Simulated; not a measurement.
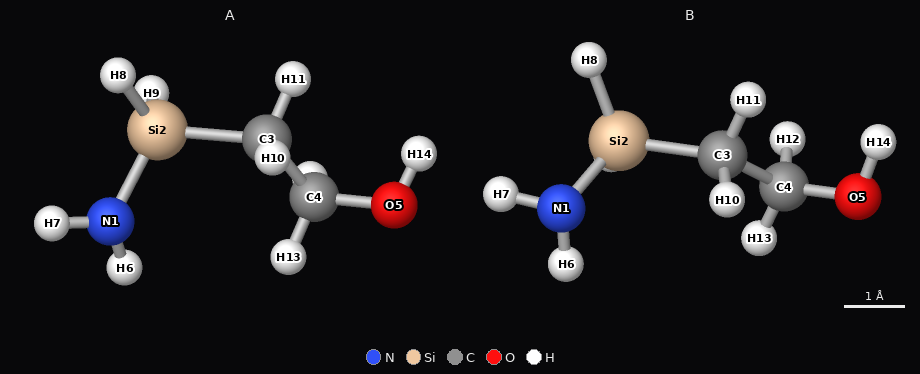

Two geometries of C$_{2}$H$_{9}$NOSi, drawn at one scale. One is the start of a relaxation, the other its converged end. Style: ball-and-stick. Shown at a tilt.

All numbers below come from an electronic-structure code, RKS BHLYP/def2-SVP. Settings: no spin polarisation; force threshold 0.015 eV/Å; at most 40 steps.

### Which one is relaxed?

Structure A is the relaxed one. The run was meant to prepare an end point of a later path (torsion) calculation, from a guessed geometry; whether the relaxed structure still is that end point isn't judged here. The largest move after the best rigid fit is that of H9, 1.03 Å. By element the largest moves are H 1.03 Å, N 0.54 Å, C 0.32 Å, Si 0.20 Å, O 0.16 Å. Among the contacts that change: N1–Si2 1.641 → 1.727 Å, C3–C4 1.603 → 1.519 Å, O5–H14 1.015 → 0.954 Å, Si2–C3 1.821 → 1.880 Å. Bond angles that change, for instance: O5–C4–H13 115.7° → 105.7°, Si2–N1–H7 109.8° → 119.6°, N1–Si2–H9 104.8° → 114.2°. Among other motions, groups turn about Si2–C3 by about 55°. Over 20 accepted moves (21 points after the start) the energy falls by 0.815 eV. The largest force component goes from 3.8 to 0.014 eV/Å. The line search rejected the trial step at point 13 of the run, counted from 0. Cost: 87 s on 2 threads of Arm Neoverse V1, with other jobs on the host, peak memory 0.28 GiB.
